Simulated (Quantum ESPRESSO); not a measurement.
# The band structure of GaS

A single layer of GaS with a hexagonal cell, 4.6 Å from its lowest to its highest nuclei, a = 3.630 Å in the plane. The bands below were taken from a PBE calculation with spin–orbit coupling by Quantum ESPRESSO (a plane-wave cutoff of 1415 eV). Dots are the computed points. Zero is the top of the valence band.

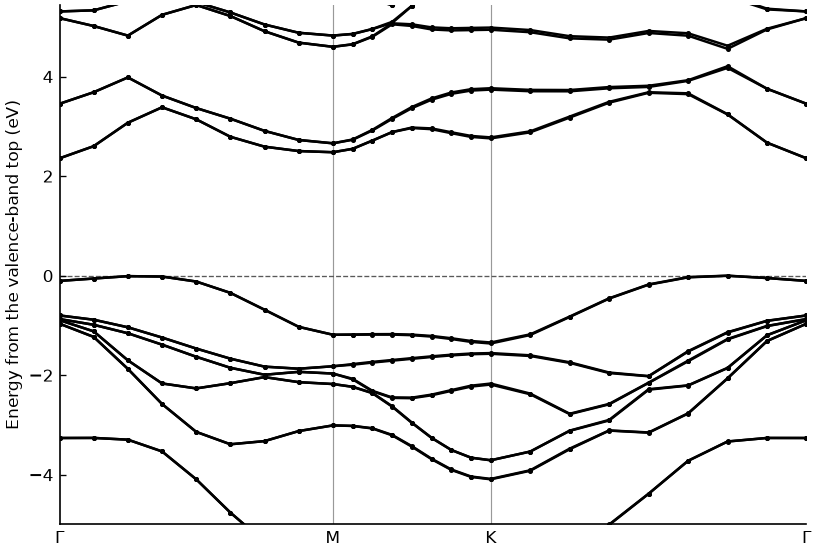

**Where on the path is the highest filled state?** Between Γ and K (about 25 % of the way from Γ). Another maximum, between Γ and M (about 25 % of the way from Γ), lies only 10 meV lower.

**Where is the bottom of the conduction band?** At Γ.

**Is the gap on this path direct, and how large is it?** Indirect, 2.36 eV; the smallest vertical gap is 2.46 eV.

PBE as a rule gives too small a gap, so the measured one is probably larger.

Wall times in the study that this comes from, which may hold more runs than are used here (Quantum ESPRESSO's pw.x, PBE, spin-orbit, GaS, 4 atoms, cutoff 104 Ry), all on 16 MPI ranks of Arm Neoverse V1, shared host:

| run | k-mesh | wall time |
| --- | --- | --- |
| SCF | 9×9×1 | 4.8 min |
| bands at fixed density | – | 94 s |

Each time is that of one step. Some steps read the files of earlier runs, which need not all be listed here.

[This study's Quantum ESPRESSO runs used version 7.5.]
